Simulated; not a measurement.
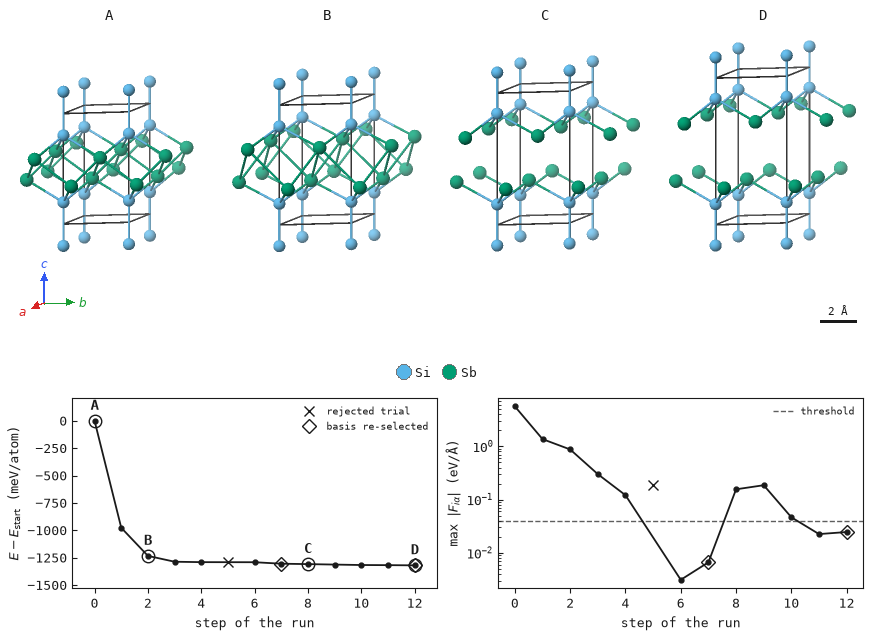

Frames of a relaxation of crystalline SiSb (a generated structure, set up in P-3m1) (coarse preliminary run), marked on the history of the run. Style: ball-and-stick. Shown: the cell of the calculation, slightly off an axis.

Theory: DFT PBE, scalar-relativistic, plane waves, PAW. Set-up: plane-wave cutoff 420 eV; k-point mesh 6 × 6 × 4; occupations gaussian; smearing width 0.1 eV; no spin polarisation; cell and atoms relaxed; force threshold 0.04 eV/Å; at most 70 steps.

Question: Describe the path.

Answer: The largest moves relative to the cell, 0.82 Å, are those of Sb atoms. Largest moves by element: Sb 0.82 Å, Si 0.46 Å. Cell: a = b 3.729 → 4.046 Å (+8.5 %), c 6.214 → 8.247 Å (+32.7 %). Volume +56.2 %. Among the contacts that change: Sb–Sb 2.582 → 4.229 Å, Sb–Si 2.449 → 2.625 Å, Si–Si 2.454 → 2.328 Å. Near contacts open: Sb–Sb (2.58 → 4.23 Å). The space group stays P-3m1 (No. 164). Over 9 accepted moves (12 points after the start) the energy falls by 1319 meV per atom. Largest force component: 5.6 eV/Å at the start, 0.025 eV/Å at the end. The pressure goes from 49.89 to 0.32 GPa. The line search rejected the trial step at point 5 of the run, counted from 0. The SCF was repeated twice at an unchanged geometry on a basis and grid sized afresh for the cell, which shifted the energy by 13.5 meV per atom at most. Cost: 51 s on 1 thread of Arm Neoverse V1, with other jobs on the host, peak memory 0.39 GiB. Energy changes below include the shifts from bases selected anew. From step 0 to 2: Sb atoms move most (0.30 Å), volume +30.8 %, energy −1233 meV per atom. From step 2 to 8: Sb atoms move most (0.22 Å), volume +11.4 %, energy −75.1 meV per atom. From step 8 to 12: Sb atoms move most (0.21 Å), volume +7.2 %, energy −11.3 meV per atom.
